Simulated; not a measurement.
Run report: WH3ClOF3, geometry relaxation (part 1 of 2)

System: WH3ClOF3, multiplicity 2.
Method: UHF/def2-SVP.

The input holds or restrains some coordinates. It belongs to a series of runs on one base structure; here: pulled along the bonds that form and break, towards end A. Figures and captions count atoms from 1; the log counts them from 0 in places.

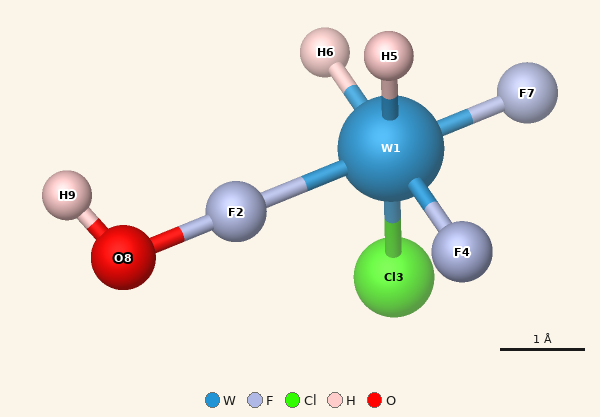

Fig. 1: The structure as given in the input (ball-and-stick view, seen at a tilt; atoms are numbered from 1 in the order of the input). Sticks mark near contacts.

Results in brief

| quantity | value |
| --- | --- |
| outcome | converged under the restraints of the input |
| total energy | −24500.5486 eV |
| mean-field energy | −24500.5486 eV |
| ⟨S²⟩ | 0.755 |
| largest force (length of the vector) at the end, held atoms and coordinates included | 0.658 eV/Å |
| hardware | 4 threads of AMD EPYC (Zen 3), 24 GiB of memory available, shared host |
| wall time | 94 s (CPU time 5.7 min) |
| peak memory | 0.47 GiB |

The input
```yaml
crystal:
  periodic: [false, false, false]
  atoms:
    - { symbol: W, position_ang: [0.0, 0.0, 0.0] }
    - { symbol: F, position_ang: [0.0, 0.0, 2.1] }
    - { symbol: Cl, position_ang: [2.39, 0.0, 0.0] }
    - { symbol: F, position_ang: [0.0, 1.85, 0.0] }
    - { symbol: H, position_ang: [-1.72, 0.0, 0.0] }
    - { symbol: H, position_ang: [0.0, -1.72, 0.0] }
    - { symbol: F, position_ang: [0.0, 0.0, -1.85] }
    - { symbol: O, position_ang: [0.0, 0.0, 3.63] }
    - { symbol: H, position_ang: [-0.5144, -0.8011, 3.9671] }
magnetization:
  spin_polarized: true
  initial_magnetization: 1
basis:
  gaussian: { orbitals: def2-SVP }
hamiltonian:
  xc: hf
relax:
  f_tol: 0.15
  max_steps: 25
  restrain:
    - { distance: [1, 7], at: 2.43, k: 30.0 }
    - { distance: [0, 1], at: 1.85, k: 30.0 }
output:
  orbitals: {}
```

Launch command:
```bash
dft run input.yaml --threads 4 --pin off --max-ram 5120MiB --backend cpu --events-out ev --progress --plain --runs-dir out
```

The program's output
```
The last accepted step is kept in [file] (removed where the run ends without a failure and the disk answers)
Engine: dft, x86_64-unknown-linux-gnu
Functional definition: HF
  exchange = exact_x
  correlation = 0
1242 factors; integrals over basis functions are off by at most 4.6e-4 eV
mean field evaluation 1: about -24482.6020 eV, gradient 5.0e1 eV
mean field evaluation 2: about -24482.6097 eV, gradient 5.0e1 eV
mean field evaluation 4: about -24491.7137 eV, gradient 2.3e1 eV
mean field evaluation 8: about -24494.2760 eV, gradient 7.9e-1 eV
mean field evaluation 16: about -24492.1961 eV, gradient 1.2e1 eV
mean field evaluation 32: about -24495.3837 eV, gradient 1.0e-1 eV
mean field evaluation 64: about -24493.9846 eV, gradient 3.7e0 eV
mean field evaluation 96: about -24488.0492 eV, gradient 2.0e1 eV
mean field evaluation 128: about -24488.1273 eV, gradient 1.6e1 eV
mean field evaluation 160: about -24495.3857 eV, gradient 1.7e-1 eV
mean field evaluation 192: about -24495.1003 eV, gradient 3.2e-1 eV
mean field evaluation 224: about -24494.3856 eV, gradient 3.4e0 eV
mean field evaluation 256: about -24493.0434 eV, gradient 2.0e0 eV
mean field evaluation 288: about -24493.3268 eV, gradient 6.8e-1 eV
mean field evaluation 320: about -24495.0905 eV, gradient 5.5e-1 eV
mean field evaluation 352: about -24494.2962 eV, gradient 4.9e0 eV
mean field evaluation 384: about -24493.3836 eV, gradient 4.8e0 eV
mean field evaluation 416: about -24494.0616 eV, gradient 5.7e-1 eV
mean field evaluation 448: about -24493.7747 eV, gradient 1.2e0 eV
mean field evaluation 480: about -24495.3814 eV, gradient 1.6e-1 eV
mean field evaluation 512: about -24495.3851 eV, gradient 2.6e-2 eV
mean field evaluation 544: about -24495.1449 eV, gradient 4.6e0 eV
mean field evaluation 576: about -24495.1018 eV, gradient 4.6e0 eV
mean field evaluation 608: about -24494.9608 eV, gradient 1.1e0 eV
mean field evaluation 640: about -24491.6842 eV, gradient 1.4e1 eV
mean field evaluation 672: about -24492.5138 eV, gradient 1.5e0 eV
mean field evaluation 704: about -24490.5798 eV, gradient 9.2e0 eV
mean field evaluation 736: about -24492.3172 eV, gradient 4.6e0 eV
mean field -24495.38928198 eV, -900.1889525417 hartree, gradient 1.7e-6 eV, S^2 0.895512; 6 other end points of the search recorded, 0 dependent functions left out
the calculation of the forces begins
reference -24495.38928198 eV, -900.1889525417 hartree; 35, 34 occupied and 86, 87 virtual orbitals, 1242 factors
relax step   1: F+E_penalty+E_count = -24495.38928198 eV  Δ(F+E_penalty+E_count) = +0.000e0 eV  max|allowed force component| = 3.698e0 eV/Å  E_restraint = 13.08750000 eV  max|allowed force component, restraints' pulls added| = 3.085e1 eV/Å  Δτ_max = 0.0000 Å  (1386 SCF iters, accepted)
  distance F 1 - O 7 = 1.5300 Å
  distance W 0 - F 1 = 2.1000 Å
these checks for a lower state are left out or cut short: starts, cluster_reference, orbital_swaps, neighbouring_geometries, increment
1242 factors; integrals over basis functions are off by at most 6.3e-4 eV
mean field evaluation 768: about -24496.2839 eV, gradient 1.3e1 eV
mean field -24497.87892524 eV, -900.2804452440 hartree, gradient 2.5e-5 eV, S^2 0.756631; 1 other end points of the search recorded, 0 dependent functions left out
[... from here on the field's lines of each further geometry are left out, up to the last ...]
relax step   2: F+E_penalty+E_count = -24497.87892524 eV  Δ(F+E_penalty+E_count) = -2.490e0 eV  max|allowed force component| = 7.514e0 eV/Å  E_restraint = 5.06579203 eV  max|allowed force component, restraints' pulls added| = 2.824e1 eV/Å  Δτ_max = 0.1900 Å  (328 SCF iters, accepted)
relax step   3: F+E_penalty+E_count = -24499.03466843 eV  Δ(F+E_penalty+E_count) = -1.156e0 eV  max|allowed force component| = 2.278e0 eV/Å  E_restraint = 0.81738163 eV  max|allowed force component, restraints' pulls added| = 7.462e0 eV/Å  Δτ_max = 0.1948 Å  (111 SCF iters, accepted)
relax step   4: F+E_penalty+E_count = -24499.71005424 eV  Δ(F+E_penalty+E_count) = -6.754e-1 eV  max|allowed force component| = 1.385e0 eV/Å  E_restraint = 0.02183965 eV  max|allowed force component, restraints' pulls added| = 1.512e0 eV/Å  Δτ_max = 0.1945 Å  (67 SCF iters, accepted)
relax step   5: F+E_penalty+E_count = -24500.13142723 eV  Δ(F+E_penalty+E_count) = -4.214e-1 eV  max|allowed force component| = 1.176e0 eV/Å  E_restraint = 0.00335406 eV  max|allowed force component, restraints' pulls added| = 1.176e0 eV/Å  Δτ_max = 0.1950 Å  (64 SCF iters, accepted)
relax step   6: F+E_penalty+E_count = -24500.34667266 eV  Δ(F+E_penalty+E_count) = -2.152e-1 eV  max|allowed force component| = 9.129e-1 eV/Å  E_restraint = 0.00938115 eV  max|allowed force component, restraints' pulls added| = 9.129e-1 eV/Å  Δτ_max = 0.1995 Å  (62 SCF iters, accepted)
relax step   7: F+E_penalty+E_count = -24500.42682805 eV  Δ(F+E_penalty+E_count) = -8.016e-2 eV  max|allowed force component| = 7.183e-1 eV/Å  E_restraint = 0.00403433 eV  max|allowed force component, restraints' pulls added| = 6.809e-1 eV/Å  Δτ_max = 0.1718 Å  (62 SCF iters, accepted)
relax step   8: F+E_penalty+E_count = -24500.47272878 eV  Δ(F+E_penalty+E_count) = -4.590e-2 eV  max|allowed force component| = 8.065e-1 eV/Å  E_restraint = 0.00390426 eV  max|allowed force component, restraints' pulls added| = 5.012e-1 eV/Å  Δτ_max = 0.1997 Å  (61 SCF iters, accepted)
relax step   9: F+E_penalty+E_count = -24500.48364796 eV  Δ(F+E_penalty+E_count) = -1.092e-2 eV  max|allowed force component| = 7.650e-1 eV/Å  E_restraint = 0.00332409 eV  max|allowed force component, restraints' pulls added| = 3.164e-1 eV/Å  Δτ_max = 0.0689 Å  (63 SCF iters, accepted)
relax step  10: F+E_penalty+E_count = -24500.49950028 eV  Δ(F+E_penalty+E_count) = -1.585e-2 eV  max|allowed force component| = 6.891e-1 eV/Å  E_restraint = 0.00439087 eV  max|allowed force component, restraints' pulls added| = 1.272e-1 eV/Å  Δτ_max = 0.1363 Å  (104 SCF iters, accepted)
relax step  11: F+E_penalty+E_count = -24500.44925431 eV  Δ(F+E_penalty+E_count) = +5.025e-2 eV  max|allowed force component| = 2.107e0 eV/Å  E_restraint = 0.02057118 eV  max|allowed force component, restraints' pulls added| = 2.199e0 eV/Å  Δτ_max = 0.1952 Å  (65 SCF iters, rejected (line search))
relax step  12: F+E_penalty+E_count = -24500.50747534 eV  Δ(F+E_penalty+E_count) = -7.975e-3 eV  max|allowed force component| = 6.985e-1 eV/Å  E_restraint = 0.00468312 eV  max|allowed force component, restraints' pulls added| = 1.481e-1 eV/Å  Δτ_max = 0.0884 Å  (62 SCF iters, accepted)
relax step  13: F+E_penalty+E_count = -24500.51576524 eV  Δ(F+E_penalty+E_count) = -8.290e-3 eV  max|allowed force component| = 8.005e-1 eV/Å  E_restraint = 0.00867328 eV  max|allowed force component, restraints' pulls added| = 3.597e-1 eV/Å  Δτ_max = 0.0969 Å  (63 SCF iters, accepted)
relax step  14: F+E_penalty+E_count = -24500.52422156 eV  Δ(F+E_penalty+E_count) = -8.456e-3 eV  max|allowed force component| = 8.510e-1 eV/Å  E_restraint = 0.01239280 eV  max|allowed force component, restraints' pulls added| = 5.352e-1 eV/Å  Δτ_max = 0.1038 Å  (103 SCF iters, accepted)
relax step  15: F+E_penalty+E_count = -24500.52567290 eV  Δ(F+E_penalty+E_count) = -1.451e-3 eV  max|allowed force component| = 8.303e-1 eV/Å  E_restraint = 0.01149734 eV  max|allowed force component, restraints' pulls added| = 4.901e-1 eV/Å  Δτ_max = 0.0064 Å  (59 SCF iters, accepted)
relax step  16: F+E_penalty+E_count = -24500.53227247 eV  Δ(F+E_penalty+E_count) = -6.600e-3 eV  max|allowed force component| = 7.012e-1 eV/Å  E_restraint = 0.00349226 eV  max|allowed force component, restraints' pulls added| = 2.775e-1 eV/Å  Δτ_max = 0.0734 Å  (60 SCF iters, accepted)
relax step  17: F+E_penalty+E_count = -24500.53849871 eV  Δ(F+E_penalty+E_count) = -6.226e-3 eV  max|allowed force component| = 6.355e-1 eV/Å  E_restraint = 0.00315872 eV  max|allowed force component, restraints' pulls added| = 1.017e-1 eV/Å  Δτ_max = 0.0618 Å  (60 SCF iters, accepted)
relax step  18: F+E_penalty+E_count = -24500.56264219 eV  Δ(F+E_penalty+E_count) = -2.414e-2 eV  max|allowed force component| = 8.491e-1 eV/Å  E_restraint = 0.02757313 eV  max|allowed force component, restraints' pulls added| = 8.295e-1 eV/Å  Δτ_max = 0.1959 Å  (67 SCF iters, rejected (line search))
the calculation of the forces begins
reference -24500.54864549 eV, -900.3785556535 hartree; 35, 34 occupied and 86, 87 virtual orbitals, 1244 factors
relax step  19: F+E_penalty+E_count = -24500.54864549 eV  Δ(F+E_penalty+E_count) = -1.015e-2 eV  max|allowed force component| = 6.515e-1 eV/Å  E_restraint = 0.00336415 eV  max|allowed force component, restraints' pulls added| = 1.172e-1 eV/Å  Δτ_max = 0.0935 Å  (101 SCF iters, accepted)
  distance F 1 - O 7 = 2.4413 Å
  distance W 0 - F 1 = 1.8401 Å
1244 factors; integrals over basis functions are off by at most 9.6e-4 eV
mean field evaluation 1024: about -24500.4929 eV, gradient 2.4e-1 eV
mean field evaluation 1056: about -24498.3044 eV, gradient 6.8e-1 eV
mean field evaluation 1088: about -24500.4407 eV, gradient 3.6e-1 eV
mean field evaluation 1120: about -24496.9841 eV, gradient 1.2e1 eV
mean field evaluation 1152: about -24498.2849 eV, gradient 7.5e-1 eV
mean field evaluation 1184: about -24497.0856 eV, gradient 1.1e0 eV
mean field evaluation 1216: about -24497.9246 eV, gradient 3.9e0 eV
mean field evaluation 1248: about -24475.7603 eV, gradient 5.9e1 eV
```

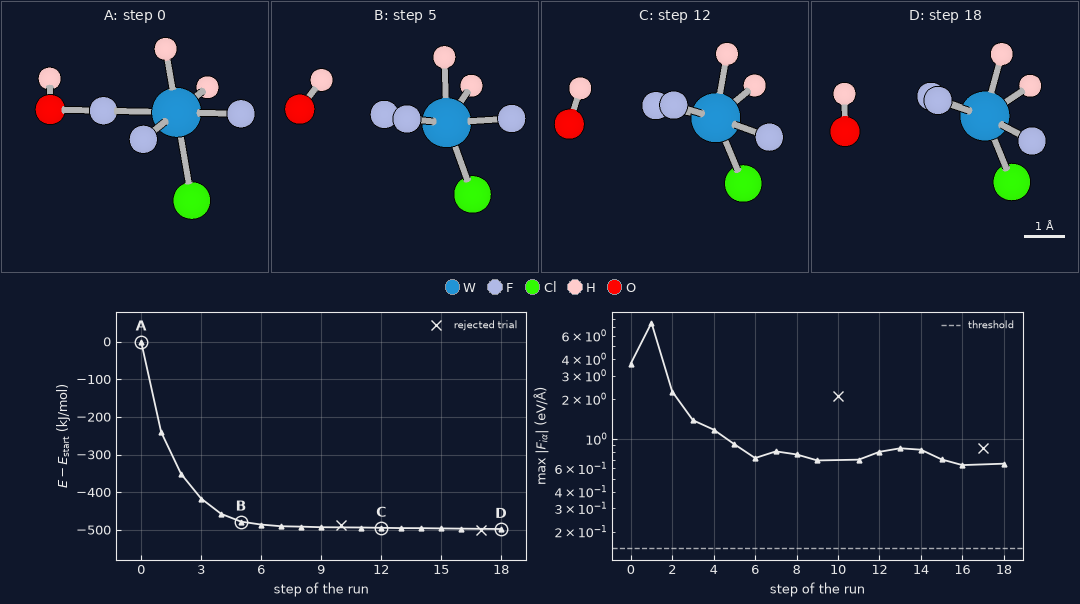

Fig. 2: Frames of the restrained relaxation (ball-and-stick view, seen at a tilt) above the curves, on which the letters mark them (the first geometry is step 0 here and step 1 in the log).

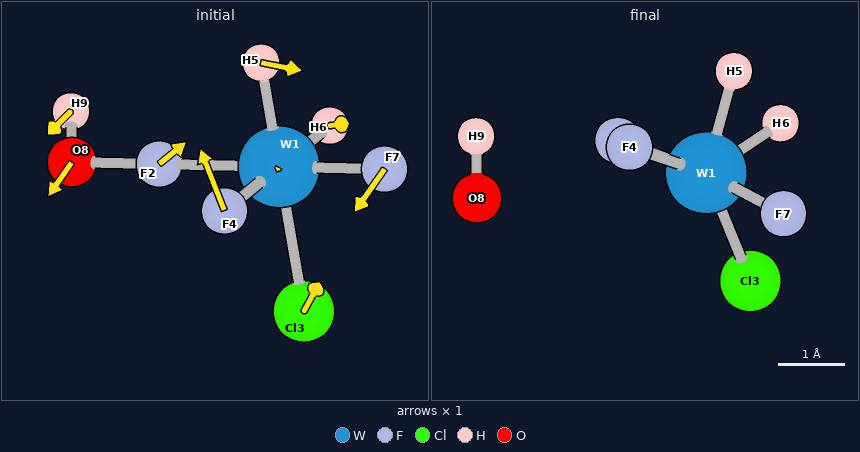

Fig. 3: Before (left) and after (right) the restrained relaxation, at one scale (ball-and-stick view, seen at a tilt). The yellow arrows give the displacements, at true length. The energy falls by 497.8 kJ/mol in 18 geometry steps. Largest force component: 3.7 eV/Å at the start, 0.65 eV/Å at the end. The line search rejected the trial steps at points 10, 17 (counted from 0) and went back. The largest move after the best rigid fit is that of F4, 1.06 Å. Largest moves by element: F 1.06 Å, Cl 0.89 Å, H 0.72 Å, O 0.68 Å, W 0.10 Å. Among the contacts that change: F2–O8 1.530 → 2.441 Å, W1–F2 2.100 → 1.840 Å, W1–H5 1.720 → 1.649 Å, O8–H9 1.010 → 0.957 Å. Among the angles that change: Cl3–W1–F4 90.0° → 144.2°, Cl3–W1–H5 180.0° → 136.1°, F4–W1–H6 180.0° → 139.0°. (Atoms are counted from 1 in the order of the input.)
